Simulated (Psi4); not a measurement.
**Energy and gradient calculation, with input and output: CH$_{4}$ClISi**

CH$_{4}$ClISi, SMILES C[SiH](Cl)I, computed with PBE/def2-SVP, RKS (Psi4 1.11).

The run did not end well. The geometry comes from this level: PBE0-D4/def2-TZVP.

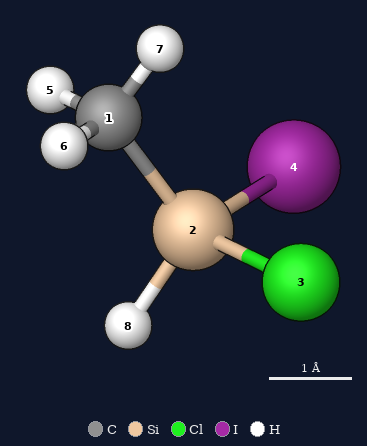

The structure as given in the input (ball-and-stick view, seen at a tilt; atoms are numbered from 1 in the order of the input).

What the run reported:

| quantity | value |
| --- | --- |
| outcome | not converged |
| hardware | 1 thread of Intel Xeon (Sapphire Rapids), 16 GiB of memory available, shared host |
| wall time | 29 s |
| peak memory | 0.6 GiB |

Diagnosis:

The run did not converge: “Could not converge SCF iterations in 80 iterations.” Its last values are not results.

The input (input.inp):
```
memory 1600 mb

molecule mol {
  0 1
  C     -0.025200     1.045200     0.000300
  Si    -0.022200    -0.799700     0.151500
  Cl     1.856800    -1.447500     0.659300
  I     -0.683800    -1.811800    -1.966200
  H     -1.026800     1.397900    -0.255400
  H      0.278600     1.494400     0.949200
  H      0.668400     1.365600    -0.778900
  H     -0.953700    -1.301500     1.184300
  units angstrom
  symmetry c1
}

set basis def2-SVP
set scf_type df
set diis false
set scf_initial_accelerator none
set maxiter 80

result, w = gradient('pbe', return_wfn=True)
```

Run as:
```bash
psi4 -n 1 input.inp input.out
```

The program's output:
```
Psi4 1.11 release

gradient() will perform analytic gradient computation.

   => Loading Basis Set <=

    Name: DEF2-SVP
    Role: ORBITAL
    Keyword: BASIS

    !!!  WARNING: ECP capability is in beta. Please check occupations closely.  !!!

         ---------------------------------------------------------
                                   SCF
                              RKS Reference
                        1 Threads,   1525 MiB Core
         ---------------------------------------------------------

  ==> Geometry <==

    Molecular point group: c1
    Full point group: C1

    Geometry (in Angstrom), charge = 0, multiplicity = 1:

       Center              X                  Y                   Z               Mass
    ------------   -----------------  -----------------  -----------------  -----------------
         C            0.090459645175     2.441119881754     1.074289879586    12.000000000000
         SI           0.093459645175     0.596219881754     1.225489879586    27.976926534650
         CL           1.972459645175    -0.051580118246     1.733289879586    34.968852682000
         I           -0.568140354825    -0.415880118246    -0.892210120414   126.904471900000
         H           -0.911140354825     2.793819881754     0.818589879586     1.007825032230
         H            0.394259645175     2.890319881754     2.023189879586     1.007825032230
         H            0.784059645175     2.761519881754     0.295089879586     1.007825032230
         H           -0.838040354825     0.094419881754     2.258289879586     1.007825032230

  Running in c1 symmetry.

  Rotational constants: A =      0.13126  B =      0.03620  C =      0.02988 [cm^-1]
  Rotational constants: A =   3935.14882  B =   1085.23928  C =    895.84653 [MHz]
  Nuclear repulsion =  312.291860389561350

  Charge       = 0
  Multiplicity = 1
  Electrons    = 66
  Nalpha       = 33
  Nbeta        = 33

  ==> Algorithm <==

  SCF Algorithm Type is DF.
  DIIS disabled.
  MOM disabled.
  Fractional occupation disabled.
  Guess Type is SAD.
  Energy threshold   = 1.00e-08
  Density threshold  = 1.00e-08
  Integral threshold = 1.00e-12

  ==> Primary Basis <==

  Basis Set: DEF2-SVP
    Blend: DEF2-SVP
    Number of shells: 44
    Number of basis functions: 96
    Number of Cartesian functions: 101
    Spherical Harmonics?: true
    Max angular momentum: 2

  Core potential: DEF2-SVP
    Number of shells: 4
    Number of ECP primitives: 29
    Number of ECP core electrons: 28
    Max angular momentum: 3

  ==> DFT Potential <==

   => LibXC <=

    Version 7.1.2

   => Composite Functional: PBE <=

    PBE GGA Exchange-Correlation Functional

    Deriv               =              1
    GGA                 =           TRUE
    Meta                =          FALSE

    Exchange Hybrid     =          FALSE
    MP2 Hybrid          =          FALSE

   => Exchange Functionals <=

    1.0000     XC_GGA_X_PBE

   => Correlation Functionals <=

    1.0000     XC_GGA_C_PBE

   => LibXC Density Thresholds  <==

    XC_GGA_C_PBE:  1.00E-12
    XC_GGA_X_PBE:  1.00E-15

   => Molecular Quadrature <=

    Radial Scheme          =       TREUTLER
    Pruning Scheme         =           NONE
    Nuclear Scheme         =       TREUTLER

    Blocking Scheme        =         OCTREE
    BS radius alpha        =              1
    Pruning alpha          =              1
    Radial Points          =             75
    Spherical Points       =            302
    Total Points           =         169842
    Total Blocks           =           1352
    Max Points             =            255
    Max Functions          =             94
    Weights Tolerance      =       1.00E-15

   => Loading Basis Set <=

    Name: (DEF2-SVP AUX)
    Role: JKFIT
    Keyword: DF_BASIS_SCF

  ==> Integral Setup <==

  DFHelper Memory: AOs need 0.047 GiB; user supplied 0.767 GiB.
  SCF_SUBTYPE=INCORE selected. In-core MEM_DF algorithm will be used.
  Using in-core AOs.

  ==> MemDFJK: Density-Fitted J/K Matrices <==

    J tasked:                   Yes
    K tasked:                    No
    wK tasked:                   No
    Memory [MiB]:               784
    Algorithm:                 Core
    Schwarz Cutoff:           1E-12
    Mask sparsity (%):       2.6910
    Fitting Condition:        1E-10

   => Auxiliary Basis Set <=

  Basis Set: (DEF2-SVP AUX)
    Blend: DEF2-UNIVERSAL-JKFIT
    Number of shells: 171
    Number of basis functions: 621
    Number of Cartesian functions: 788
    Spherical Harmonics?: true
    Max angular momentum: 5

  Cached 100.0% of DFT collocation blocks in 0.351 [GiB].

  Minimum eigenvalue in the overlap matrix is 6.6653291891E-03.
  Reciprocal condition number of the overlap matrix is 1.2631287976E-03.
    Using symmetric orthogonalization.

  ==> Pre-Iterations <==

  SCF Guess: Superposition of Atomic Densities via on-the-fly atomic UHF (no occupation information).

   -------------------------
    Irrep   Nso     Nmo
   -------------------------
     A         96      96
   -------------------------
    Total      96      96
   -------------------------

  ==> Iterations <==

                           Total Energy        Delta E     RMS |[F,P]|

   @DF-RKS iter SAD: -1084.53997016863150   -1.08454e+03   0.00000e+00
   @DF-RKS iter   1: -1086.89443563561076   -2.35447e+00   9.07616e-03
   @DF-RKS iter   2: -1086.55005033417001    3.44385e-01   1.15213e-02
   @DF-RKS iter   3: -1085.55115654320753    9.98894e-01   1.87272e-02
   @DF-RKS iter   4: -1082.46787929104971    3.08328e+00   2.37080e-02
   @DF-RKS iter   5: -1057.56829364843702    2.48996e+01   5.09929e-02
   @DF-RKS iter   6: -1003.71110521512048    5.38572e+01   5.73117e-02
   @DF-RKS iter   7:  -871.81454553581534    1.31897e+02   7.07794e-02
   @DF-RKS iter   8:  -889.07657620549833   -1.72620e+01   6.49533e-02
   @DF-RKS iter   9:  -845.52997582078513    4.35466e+01   1.17812e-01
[... 61 lines of further cycles ...]
   @DF-RKS iter  71:  -749.08244561832612   -3.43210e+01   2.03677e-01
   @DF-RKS iter  72:  -714.76151520551252    3.43209e+01   4.52584e-02
   @DF-RKS iter  73:  -749.08232207078777   -3.43208e+01   2.03676e-01
   @DF-RKS iter  74:  -714.76152759022091    3.43208e+01   4.52584e-02
   @DF-RKS iter  75:  -749.08226735683002   -3.43207e+01   2.03676e-01
   @DF-RKS iter  76:  -714.76153307493507    3.43207e+01   4.52584e-02
   @DF-RKS iter  77:  -749.08224312648883   -3.43207e+01   2.03676e-01
   @DF-RKS iter  78:  -714.76153550387789    3.43207e+01   4.52584e-02
   @DF-RKS iter  79:  -749.08223239599442   -3.43207e+01   2.03676e-01
   @DF-RKS iter  80:  -714.76153657954694    3.43207e+01   4.52584e-02

PsiException: Could not converge SCF iterations in 80 iterations.

  Failed to converge.

psi4.driver.p4util.exceptions.SCFConvergenceError: Could not converge SCF iterations in 80 iterations.

Printing out the relevant lines from the Psithon --> Python processed input file:
    core.set_global_option("BASIS", "def2-SVP")
    core.set_global_option("SCF_TYPE", "df")
    core.set_global_option("DIIS", "false")
    core.set_global_option("SCF_INITIAL_ACCELERATOR", "none")
    core.set_global_option("MAXITER", 80)
--> result, w = gradient('pbe', return_wfn=True)

!------------------------------------------------------!
!                                                      !
!  Could not converge SCF iterations in 80 iterations. !
!                                                      !
!------------------------------------------------------!

    Psi4 run time: 0:00:28.03
```
